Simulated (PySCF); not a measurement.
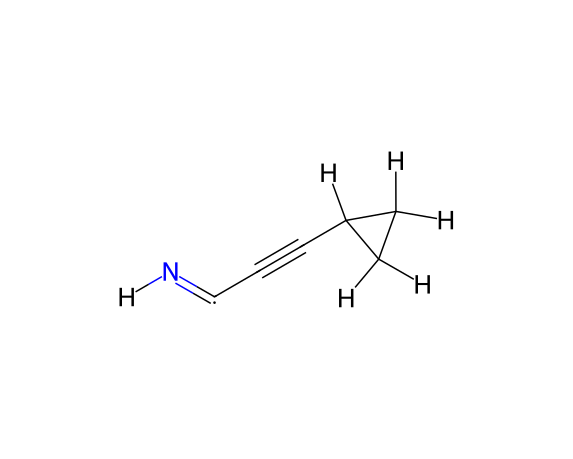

The species is neutral and a spin doublet. The geometry was computed by an optimisation with GFN2-xTB. No frequency run is at hand to confirm it as a minimum. Properties computed with UKS B3LYP, pcH-1 on C H N, non-relativistic (PySCF 2.14.0).

Predict the main results.

The species is C6H6N (`[H]/N=[C]/C#CC1CC1`).
- ⟨S²⟩ of the determinant: 0.765
- isotropic g value: 2.00034

The PySCF run behind this (13 atoms in its input) took 57 s (wall time) on one thread of Intel Xeon at 2.7 GHz, with a peak memory of 0.89 GiB. The host was shared with other jobs, which can slow a run.
